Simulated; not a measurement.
C4H11B: molecular dynamics (part 1 of 3)

The run: molecular dynamics of C4H11B. Method and program: RKS PBE0-D4/def2-mTZVP.

It belongs to a series of runs on one base structure; here: dynamics from the highest image of the converged band.

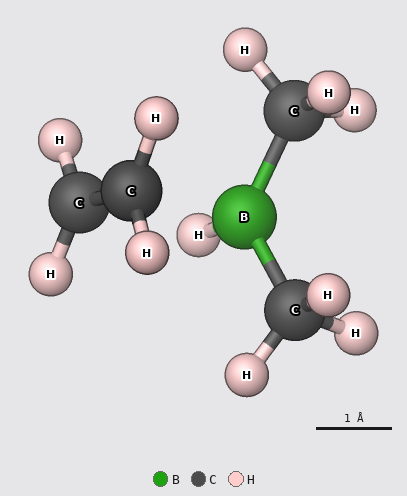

**Figure 1.** The starting structure (ball-and-stick view, seen at a tilt). Bond lengths as drawn: B–C 1.59 Å, B–H 1.21 Å, C–C 1.34 Å and C–H 1.08 to 1.10 Å.

Summary:

- outcome: finished
- mean temperature over the second half: 172 K
- trajectory: 200 steps, 100 fs
- ensemble: nve
- temperature in the input: 300.0 K
- time step: 0.5 fs
- potential energy (last step): −4997.6596 eV
- mean-field energy (last step): −4997.4208 eV
- largest force (length of the vector) (last step): 1.628 eV/Å
- hardware: 4 threads of Arm Neoverse N1, 16 GiB of memory available, shared host
- wall time: 12 min (CPU time 44 min)
- peak memory: 0.31 GiB

Remarks:

So short a trajectory is not equilibrated.

The input:
```yaml
crystal:
  periodic: [false, false, false]
  atoms:
    - { symbol: B, position_ang: [-0.154153, -0.620151, -0.239504] }
    - { symbol: C, position_ang: [-0.051546, 1.439955, 0.819304] }
    - { symbol: C, position_ang: [-1.276712, 0.94961, 1.027709] }
    - { symbol: H, position_ang: [-1.222554, -1.124698, 0.018308] }
    - { symbol: C, position_ang: [0.001449, -0.069606, -1.717973] }
    - { symbol: C, position_ang: [1.08413, -1.232426, 0.539887] }
    - { symbol: H, position_ang: [0.174572, 2.060372, -0.038427] }
    - { symbol: H, position_ang: [0.750161, 1.280091, 1.528848] }
    - { symbol: H, position_ang: [-2.095034, 1.151884, 0.347615] }
    - { symbol: H, position_ang: [-1.516709, 0.377426, 1.915408] }
    - { symbol: H, position_ang: [-0.834999, 0.547709, -2.060264] }
    - { symbol: H, position_ang: [0.019696, -0.940332, -2.387296] }
    - { symbol: H, position_ang: [0.929705, 0.479291, -1.904112] }
    - { symbol: H, position_ang: [1.247173, -2.240599, 0.134846] }
    - { symbol: H, position_ang: [0.919686, -1.367599, 1.613201] }
    - { symbol: H, position_ang: [2.024936, -0.691031, 0.402449] }
basis:
  gaussian: { orbitals: def2-mTZVP }
hamiltonian:
  xc: pbe0
  dispersion: d4
md:
  timestep: 0.5
  n_steps: 200
  ensemble: nve
  temperature: 300.0
  initial_velocities: maxwell_boltzmann
  seed: 11979
```

Launched with:
```bash
dft run input.yaml --threads 4 --pin off --max-ram 5120MiB --backend cpu --events-out ev --progress --plain --runs-dir out
```

Output:
```
Engine: dft, aarch64-unknown-linux-gnu
Functional definition: PBE0
  parameter a = 0.25
  parameter kappa = 0.804
  parameter beta = 0.06672455060314922
  exchange = (1 - a)*pbe_x(kappa = kappa, mu = beta*pi^2/3) + a*exact_x
  correlation = pbe_c(beta = beta)
1351 factors; integrals over basis functions are off by at most 5.5e-4 eV
mean field evaluation 1: about -4984.7029 eV, gradient 7.5e1 eV
mean field evaluation 2: about -4981.0341 eV, gradient 8.0e1 eV
mean field evaluation 4: about -4997.4506 eV, gradient 4.0e0 eV
mean field evaluation 8: about -4997.5847 eV, gradient 1.0e-1 eV
mean field evaluation 16: about -4997.5847 eV, gradient 2.6e-5 eV
mean field -4997.58467661 eV, -183.6578493807 hartree, gradient 2.6e-5 eV, S^2 0.000000; 0 other end points of the search recorded, 0 dependent functions left out
the calculation of the forces begins
reference -4997.58471235 eV, -183.6578506943 hartree; 20, 20 occupied and 108, 108 virtual orbitals, 1351 factors
md step     0: t =     0.00 fs  T =   300.0 K  F+E_penalty+E_count = -4997.84879606 eV  E_kin = 0.542892 eV  conserved = -4997.30590406 eV  (26 SCF iters)
these checks for a lower state are left out or cut short: starts, cluster_reference, orbital_swaps, neighbouring_geometries, increment
1351 factors; integrals over basis functions are off by at most 5.4e-4 eV
mean field -4997.57116822 eV, -183.6573529567 hartree, gradient 1.0e-5 eV, S^2 0.000000; 0 other end points of the search recorded, 0 dependent functions left out
the calculation of the forces begins
reference -4997.57120396 eV, -183.6573542703 hartree; 20, 20 occupied and 108, 108 virtual orbitals, 1351 factors
md step     1: t =     0.50 fs  T =   292.7 K  F+E_penalty+E_count = -4997.83532971 eV  E_kin = 0.529592 eV  conserved = -4997.30573813 eV  (29 SCF iters, 3 dispersion substeps)
[... from here on the SCF iterations and repeated set-up lines of each step are left out, up to the last step ...]
md step     2: t =     1.00 fs  T =   272.2 K  F+E_penalty+E_count = -4997.79770606 eV  E_kin = 0.492531 eV  conserved = -4997.30517502 eV  (29 SCF iters, 3 dispersion substeps)
md step     3: t =     1.50 fs  T =   243.4 K  F+E_penalty+E_count = -4997.74490482 eV  E_kin = 0.440514 eV  conserved = -4997.30439088 eV  (29 SCF iters, 3 dispersion substeps)
md step     4: t =     2.00 fs  T =   213.1 K  F+E_penalty+E_count = -4997.68924768 eV  E_kin = 0.385578 eV  conserved = -4997.30366977 eV  (29 SCF iters, 3 dispersion substeps)
md step     5: t =     2.50 fs  T =   187.2 K  F+E_penalty+E_count = -4997.64200999 eV  E_kin = 0.338732 eV  conserved = -4997.30327841 eV  (23 SCF iters, 3 dispersion substeps)
md step     6: t =     3.00 fs  T =   169.1 K  F+E_penalty+E_count = -4997.60935976 eV  E_kin = 0.306039 eV  conserved = -4997.30332055 eV  (23 SCF iters, 3 dispersion substeps)
md step     7: t =     3.50 fs  T =   158.6 K  F+E_penalty+E_count = -4997.59076085 eV  E_kin = 0.287072 eV  conserved = -4997.30368846 eV  (25 SCF iters, 3 dispersion substeps)
md step     8: t =     4.00 fs  T =   152.7 K  F+E_penalty+E_count = -4997.58054918 eV  E_kin = 0.276396 eV  conserved = -4997.30415335 eV  (30 SCF iters, 3 dispersion substeps)
md step     9: t =     4.50 fs  T =   147.5 K  F+E_penalty+E_count = -4997.57139729 eV  E_kin = 0.266893 eV  conserved = -4997.30450440 eV  (30 SCF iters, 3 dispersion substeps)
md step    10: t =     5.00 fs  T =   139.8 K  F+E_penalty+E_count = -4997.55762303 eV  E_kin = 0.252995 eV  conserved = -4997.30462771 eV  (30 SCF iters, 3 dispersion substeps)
md step    11: t =     5.50 fs  T =   128.5 K  F+E_penalty+E_count = -4997.53709176 eV  E_kin = 0.232587 eV  conserved = -4997.30450447 eV  (30 SCF iters, 3 dispersion substeps)
md step    12: t =     6.00 fs  T =   114.6 K  F+E_penalty+E_count = -4997.51162581 eV  E_kin = 0.207448 eV  conserved = -4997.30417802 eV  (31 SCF iters, 3 dispersion substeps)
md step    13: t =     6.50 fs  T =   100.9 K  F+E_penalty+E_count = -4997.48635116 eV  E_kin = 0.182617 eV  conserved = -4997.30373407 eV  (30 SCF iters, 3 dispersion substeps)
md step    14: t =     7.00 fs  T =    91.2 K  F+E_penalty+E_count = -4997.46829659 eV  E_kin = 0.165001 eV  conserved = -4997.30329568 eV  (24 SCF iters, 3 dispersion substeps)
md step    15: t =     7.50 fs  T =    89.2 K  F+E_penalty+E_count = -4997.46438362 eV  E_kin = 0.161374 eV  conserved = -4997.30300947 eV  (24 SCF iters, 3 dispersion substeps)
md step    16: t =     8.00 fs  T =    97.3 K  F+E_penalty+E_count = -4997.47908954 eV  E_kin = 0.176085 eV  conserved = -4997.30300409 eV  (24 SCF iters, 3 dispersion substeps)
md step    17: t =     8.50 fs  T =   115.6 K  F+E_penalty+E_count = -4997.51245129 eV  E_kin = 0.209119 eV  conserved = -4997.30333252 eV  (24 SCF iters, 3 dispersion substeps)
md step    18: t =     9.00 fs  T =   141.1 K  F+E_penalty+E_count = -4997.55927793 eV  E_kin = 0.255343 eV  conserved = -4997.30393491 eV  (24 SCF iters, 3 dispersion substeps)
md step    19: t =     9.50 fs  T =   168.8 K  F+E_penalty+E_count = -4997.61012466 eV  E_kin = 0.305477 eV  conserved = -4997.30464729 eV  (27 SCF iters, 3 dispersion substeps)
md step    20: t =    10.00 fs  T =   192.6 K  F+E_penalty+E_count = -4997.65387657 eV  E_kin = 0.348622 eV  conserved = -4997.30525417 eV  (29 SCF iters, 3 dispersion substeps)
md step    21: t =    10.50 fs  T =   207.5 K  F+E_penalty+E_count = -4997.68112086 eV  E_kin = 0.375560 eV  conserved = -4997.30556113 eV  (29 SCF iters, 3 dispersion substeps)
md step    22: t =    11.00 fs  T =   210.9 K  F+E_penalty+E_count = -4997.68716905 eV  E_kin = 0.381705 eV  conserved = -4997.30546415 eV  (29 SCF iters, 3 dispersion substeps)
md step    23: t =    11.50 fs  T =   203.7 K  F+E_penalty+E_count = -4997.67363067 eV  E_kin = 0.368629 eV  conserved = -4997.30500122 eV  (30 SCF iters, 3 dispersion substeps)
md step    24: t =    12.00 fs  T =   189.8 K  F+E_penalty+E_count = -4997.64775799 eV  E_kin = 0.343398 eV  conserved = -4997.30436049 eV  (30 SCF iters, 3 dispersion substeps)
md step    25: t =    12.50 fs  T =   174.4 K  F+E_penalty+E_count = -4997.61950095 eV  E_kin = 0.315688 eV  conserved = -4997.30381275 eV  (30 SCF iters, 3 dispersion substeps)
md step    26: t =    13.00 fs  T =   162.3 K  F+E_penalty+E_count = -4997.59736014 eV  E_kin = 0.293785 eV  conserved = -4997.30357516 eV  (23 SCF iters, 3 dispersion substeps)
md step    27: t =    13.50 fs  T =   155.5 K  F+E_penalty+E_count = -4997.58507902 eV  E_kin = 0.281386 eV  conserved = -4997.30369265 eV  (24 SCF iters, 3 dispersion substeps)
md step    28: t =    14.00 fs  T =   153.0 K  F+E_penalty+E_count = -4997.58091513 eV  E_kin = 0.276882 eV  conserved = -4997.30403324 eV  (30 SCF iters, 3 dispersion substeps)
md step    29: t =    14.50 fs  T =   152.1 K  F+E_penalty+E_count = -4997.57957599 eV  E_kin = 0.275181 eV  conserved = -4997.30439498 eV  (30 SCF iters, 3 dispersion substeps)
md step    30: t =    15.00 fs  T =   149.6 K  F+E_penalty+E_count = -4997.57529201 eV  E_kin = 0.270670 eV  conserved = -4997.30462186 eV  (30 SCF iters, 3 dispersion substeps)
md step    31: t =    15.50 fs  T =   143.5 K  F+E_penalty+E_count = -4997.56429831 eV  E_kin = 0.259649 eV  conserved = -4997.30464913 eV  (30 SCF iters, 3 dispersion substeps)
md step    32: t =    16.00 fs  T =   133.4 K  F+E_penalty+E_count = -4997.54596899 eV  E_kin = 0.241485 eV  conserved = -4997.30448364 eV  (30 SCF iters, 3 dispersion substeps)
md step    33: t =    16.50 fs  T =   120.8 K  F+E_penalty+E_count = -4997.52280526 eV  E_kin = 0.218635 eV  conserved = -4997.30417040 eV  (29 SCF iters, 3 dispersion substeps)
md step    34: t =    17.00 fs  T =   108.3 K  F+E_penalty+E_count = -4997.49974127 eV  E_kin = 0.195963 eV  conserved = -4997.30377815 eV  (29 SCF iters, 3 dispersion substeps)
md step    35: t =    17.50 fs  T =    99.3 K  F+E_penalty+E_count = -4997.48300787 eV  E_kin = 0.179608 eV  conserved = -4997.30340005 eV  (24 SCF iters, 3 dispersion substeps)
md step    36: t =    18.00 fs  T =    97.0 K  F+E_penalty+E_count = -4997.47859694 eV  E_kin = 0.175449 eV  conserved = -4997.30314814 eV  (24 SCF iters, 3 dispersion substeps)
md step    37: t =    18.50 fs  T =   103.5 K  F+E_penalty+E_count = -4997.49046741 eV  E_kin = 0.187342 eV  conserved = -4997.30312525 eV  (24 SCF iters, 3 dispersion substeps)
md step    38: t =    19.00 fs  T =   119.1 K  F+E_penalty+E_count = -4997.51894258 eV  E_kin = 0.215560 eV  conserved = -4997.30338279 eV  (24 SCF iters, 3 dispersion substeps)
md step    39: t =    19.50 fs  T =   141.5 K  F+E_penalty+E_count = -4997.55994785 eV  E_kin = 0.256062 eV  conserved = -4997.30388559 eV  (26 SCF iters, 3 dispersion substeps)
md step    40: t =    20.00 fs  T =   166.4 K  F+E_penalty+E_count = -4997.60560859 eV  E_kin = 0.301102 eV  conserved = -4997.30450687 eV  (30 SCF iters, 3 dispersion substeps)
md step    41: t =    20.50 fs  T =   188.6 K  F+E_penalty+E_count = -4997.64626763 eV  E_kin = 0.341208 eV  conserved = -4997.30505970 eV  (30 SCF iters, 3 dispersion substeps)
md step    42: t =    21.00 fs  T =   203.4 K  F+E_penalty+E_count = -4997.67340578 eV  E_kin = 0.368046 eV  conserved = -4997.30535977 eV  (30 SCF iters, 3 dispersion substeps)
md step    43: t =    21.50 fs  T =   208.4 K  F+E_penalty+E_count = -4997.68248207 eV  E_kin = 0.377183 eV  conserved = -4997.30529947 eV  (31 SCF iters, 3 dispersion substeps)
md step    44: t =    22.00 fs  T =   204.3 K  F+E_penalty+E_count = -4997.67454168 eV  E_kin = 0.369633 eV  conserved = -4997.30490831 eV  (31 SCF iters, 3 dispersion substeps)
md step    45: t =    22.50 fs  T =   194.1 K  F+E_penalty+E_count = -4997.65569341 eV  E_kin = 0.351330 eV  conserved = -4997.30436297 eV  (31 SCF iters, 3 dispersion substeps)
md step    46: t =    23.00 fs  T =   182.6 K  F+E_penalty+E_count = -4997.63436426 eV  E_kin = 0.330449 eV  conserved = -4997.30391574 eV  (31 SCF iters, 3 dispersion substeps)
md step    47: t =    23.50 fs  T =   173.4 K  F+E_penalty+E_count = -4997.61746053 eV  E_kin = 0.313701 eV  conserved = -4997.30375914 eV  (31 SCF iters, 3 dispersion substeps)
md step    48: t =    24.00 fs  T =   167.7 K  F+E_penalty+E_count = -4997.60745200 eV  E_kin = 0.303535 eV  conserved = -4997.30391696 eV  (31 SCF iters, 3 dispersion substeps)
md step    49: t =    24.50 fs  T =   164.5 K  F+E_penalty+E_count = -4997.60197301 eV  E_kin = 0.297723 eV  conserved = -4997.30425036 eV  (32 SCF iters, 3 dispersion substeps)
md step    50: t =    25.00 fs  T =   161.0 K  F+E_penalty+E_count = -4997.59586984 eV  E_kin = 0.291304 eV  conserved = -4997.30456574 eV  (31 SCF iters, 3 dispersion substeps)
md step    51: t =    25.50 fs  T =   154.4 K  F+E_penalty+E_count = -4997.58414481 eV  E_kin = 0.279420 eV  conserved = -4997.30472439 eV  (31 SCF iters, 3 dispersion substeps)
md step    52: t =    26.00 fs  T =   143.4 K  F+E_penalty+E_count = -4997.56416297 eV  E_kin = 0.259482 eV  conserved = -4997.30468065 eV  (31 SCF iters, 3 dispersion substeps)
md step    53: t =    26.50 fs  T =   128.2 K  F+E_penalty+E_count = -4997.53646946 eV  E_kin = 0.232009 eV  conserved = -4997.30446011 eV  (31 SCF iters, 3 dispersion substeps)
md step    54: t =    27.00 fs  T =   110.7 K  F+E_penalty+E_count = -4997.50446634 eV  E_kin = 0.200341 eV  conserved = -4997.30412508 eV  (31 SCF iters, 3 dispersion substeps)
md step    55: t =    27.50 fs  T =    93.8 K  F+E_penalty+E_count = -4997.47344459 eV  E_kin = 0.169690 eV  conserved = -4997.30375496 eV  (31 SCF iters, 3 dispersion substeps)
md step    56: t =    28.00 fs  T =    80.6 K  F+E_penalty+E_count = -4997.44929605 eV  E_kin = 0.145859 eV  conserved = -4997.30343752 eV  (24 SCF iters, 3 dispersion substeps)
md step    57: t =    28.50 fs  T =    74.0 K  F+E_penalty+E_count = -4997.43709029 eV  E_kin = 0.133836 eV  conserved = -4997.30325459 eV  (27 SCF iters, 3 dispersion substeps)
md step    58: t =    29.00 fs  T =    75.4 K  F+E_penalty+E_count = -4997.43976300 eV  E_kin = 0.136503 eV  conserved = -4997.30326016 eV  (24 SCF iters, 3 dispersion substeps)
md step    59: t =    29.50 fs  T =    85.0 K  F+E_penalty+E_count = -4997.45725574 eV  E_kin = 0.153792 eV  conserved = -4997.30346393 eV  (24 SCF iters, 3 dispersion substeps)
md step    60: t =    30.00 fs  T =   100.9 K  F+E_penalty+E_count = -4997.48637403 eV  E_kin = 0.182548 eV  conserved = -4997.30382637 eV  (24 SCF iters, 3 dispersion substeps)
md step    61: t =    30.50 fs  T =   120.0 K  F+E_penalty+E_count = -4997.52143986 eV  E_kin = 0.217176 eV  conserved = -4997.30426353 eV  (30 SCF iters, 3 dispersion substeps)
md step    62: t =    31.00 fs  T =   138.7 K  F+E_penalty+E_count = -4997.55565425 eV  E_kin = 0.250996 eV  conserved = -4997.30465799 eV  (29 SCF iters, 3 dispersion substeps)
md step    63: t =    31.50 fs  T =   153.7 K  F+E_penalty+E_count = -4997.58296185 eV  E_kin = 0.278076 eV  conserved = -4997.30488555 eV  (29 SCF iters, 3 dispersion substeps)
md step    64: t =    32.00 fs  T =   163.1 K  F+E_penalty+E_count = -4997.59995806 eV  E_kin = 0.295091 eV  conserved = -4997.30486698 eV  (30 SCF iters, 3 dispersion substeps)
md step    65: t =    32.50 fs  T =   167.1 K  F+E_penalty+E_count = -4997.60703510 eV  E_kin = 0.302408 eV  conserved = -4997.30462660 eV  (30 SCF iters, 3 dispersion substeps)
md step    66: t =    33.00 fs  T =   167.8 K  F+E_penalty+E_count = -4997.60792973 eV  E_kin = 0.303623 eV  conserved = -4997.30430631 eV  (30 SCF iters, 3 dispersion substeps)
md step    67: t =    33.50 fs  T =   167.7 K  F+E_penalty+E_count = -4997.60753241 eV  E_kin = 0.303436 eV  conserved = -4997.30409614 eV  (30 SCF iters, 3 dispersion substeps)
md step    68: t =    34.00 fs  T =   168.5 K  F+E_penalty+E_count = -4997.60902946 eV  E_kin = 0.304917 eV  conserved = -4997.30411218 eV  (30 SCF iters, 3 dispersion substeps)
md step    69: t =    34.50 fs  T =   170.1 K  F+E_penalty+E_count = -4997.61216246 eV  E_kin = 0.307841 eV  conserved = -4997.30432175 eV  (30 SCF iters, 3 dispersion substeps)
md step    70: t =    35.00 fs  T =   170.8 K  F+E_penalty+E_count = -4997.61369372 eV  E_kin = 0.309114 eV  conserved = -4997.30458020 eV  (30 SCF iters, 3 dispersion substeps)
md step    71: t =    35.50 fs  T =   168.4 K  F+E_penalty+E_count = -4997.60955473 eV  E_kin = 0.304816 eV  conserved = -4997.30473903 eV  (30 SCF iters, 3 dispersion substeps)
md step    72: t =    36.00 fs  T =   161.6 K  F+E_penalty+E_count = -4997.59712337 eV  E_kin = 0.292398 eV  conserved = -4997.30472537 eV  (30 SCF iters, 3 dispersion substeps)
md step    73: t =    36.50 fs  T =   150.2 K  F+E_penalty+E_count = -4997.57641936 eV  E_kin = 0.271869 eV  conserved = -4997.30455081 eV  (30 SCF iters, 3 dispersion substeps)
md step    74: t =    37.00 fs  T =   135.8 K  F+E_penalty+E_count = -4997.55001791 eV  E_kin = 0.245742 eV  conserved = -4997.30427585 eV  (30 SCF iters, 3 dispersion substeps)
md step    75: t =    37.50 fs  T =   120.6 K  F+E_penalty+E_count = -4997.52215573 eV  E_kin = 0.218181 eV  conserved = -4997.30397520 eV  (30 SCF iters, 3 dispersion substeps)
md step    76: t =    38.00 fs  T =   107.1 K  F+E_penalty+E_count = -4997.49755846 eV  E_kin = 0.193840 eV  conserved = -4997.30371850 eV  (26 SCF iters, 3 dispersion substeps)
md step    77: t =    38.50 fs  T =    97.7 K  F+E_penalty+E_count = -4997.48031964 eV  E_kin = 0.176761 eV  conserved = -4997.30355873 eV  (24 SCF iters, 3 dispersion substeps)
md step    78: t =    39.00 fs  T =    93.7 K  F+E_penalty+E_count = -4997.47304292 eV  E_kin = 0.169523 eV  conserved = -4997.30352037 eV  (24 SCF iters, 3 dispersion substeps)
md step    79: t =    39.50 fs  T =    95.5 K  F+E_penalty+E_count = -4997.47643437 eV  E_kin = 0.172840 eV  conserved = -4997.30359440 eV  (24 SCF iters, 3 dispersion substeps)
md step    80: t =    40.00 fs  T =   102.6 K  F+E_penalty+E_count = -4997.48941659 eV  E_kin = 0.185668 eV  conserved = -4997.30374893 eV  (30 SCF iters, 3 dispersion substeps)
md step    81: t =    40.50 fs  T =   113.6 K  F+E_penalty+E_count = -4997.50960914 eV  E_kin = 0.205660 eV  conserved = -4997.30394866 eV  (30 SCF iters, 3 dispersion substeps)
md step    82: t =    41.00 fs  T =   127.0 K  F+E_penalty+E_count = -4997.53390039 eV  E_kin = 0.229739 eV  conserved = -4997.30416181 eV  (30 SCF iters, 3 dispersion substeps)
md step    83: t =    41.50 fs  T =   140.7 K  F+E_penalty+E_count = -4997.55900045 eV  E_kin = 0.254652 eV  conserved = -4997.30434856 eV  (30 SCF iters, 3 dispersion substeps)
md step    84: t =    42.00 fs  T =   153.4 K  F+E_penalty+E_count = -4997.58210712 eV  E_kin = 0.277653 eV  conserved = -4997.30445365 eV  (30 SCF iters, 3 dispersion substeps)
md step    85: t =    42.50 fs  T =   164.3 K  F+E_penalty+E_count = -4997.60174193 eV  E_kin = 0.297310 eV  conserved = -4997.30443170 eV  (30 SCF iters, 3 dispersion substeps)
md step    86: t =    43.00 fs  T =   173.6 K  F+E_penalty+E_count = -4997.61836461 eV  E_kin = 0.314068 eV  conserved = -4997.30429702 eV  (30 SCF iters, 3 dispersion substeps)
md step    87: t =    43.50 fs  T =   182.3 K  F+E_penalty+E_count = -4997.63406907 eV  E_kin = 0.329922 eV  conserved = -4997.30414678 eV  (30 SCF iters, 3 dispersion substeps)
md step    88: t =    44.00 fs  T =   191.7 K  F+E_penalty+E_count = -4997.65108549 eV  E_kin = 0.346973 eV  conserved = -4997.30411236 eV  (30 SCF iters, 3 dispersion substeps)
md step    89: t =    44.50 fs  T =   202.0 K  F+E_penalty+E_count = -4997.66983533 eV  E_kin = 0.365573 eV  conserved = -4997.30426272 eV  (30 SCF iters, 3 dispersion substeps)
md step    90: t =    45.00 fs  T =   211.9 K  F+E_penalty+E_count = -4997.68793474 eV  E_kin = 0.383389 eV  conserved = -4997.30454581 eV  (30 SCF iters, 3 dispersion substeps)
md step    91: t =    45.50 fs  T =   218.9 K  F+E_penalty+E_count = -4997.70097970 eV  E_kin = 0.396155 eV  conserved = -4997.30482455 eV  (30 SCF iters, 3 dispersion substeps)
md step    92: t =    46.00 fs  T =   220.8 K  F+E_penalty+E_count = -4997.70460130 eV  E_kin = 0.399632 eV  conserved = -4997.30496895 eV  (30 SCF iters, 3 dispersion substeps)
md step    93: t =    46.50 fs  T =   216.4 K  F+E_penalty+E_count = -4997.69645650 eV  E_kin = 0.391534 eV  conserved = -4997.30492288 eV  (30 SCF iters, 3 dispersion substeps)
md step    94: t =    47.00 fs  T =   205.8 K  F+E_penalty+E_count = -4997.67714385 eV  E_kin = 0.372434 eV  conserved = -4997.30470943 eV  (28 SCF iters, 3 dispersion substeps)
md step    95: t =    47.50 fs  T =   190.9 K  F+E_penalty+E_count = -4997.64990407 eV  E_kin = 0.345504 eV  conserved = -4997.30439978 eV  (29 SCF iters, 3 dispersion substeps)
md step    96: t =    48.00 fs  T =   174.3 K  F+E_penalty+E_count = -4997.61953590 eV  E_kin = 0.315455 eV  conserved = -4997.30408111 eV  (30 SCF iters, 3 dispersion substeps)
md step    97: t =    48.50 fs  T =   158.7 K  F+E_penalty+E_count = -4997.59102352 eV  E_kin = 0.287189 eV  conserved = -4997.30383481 eV  (30 SCF iters, 3 dispersion substeps)
```
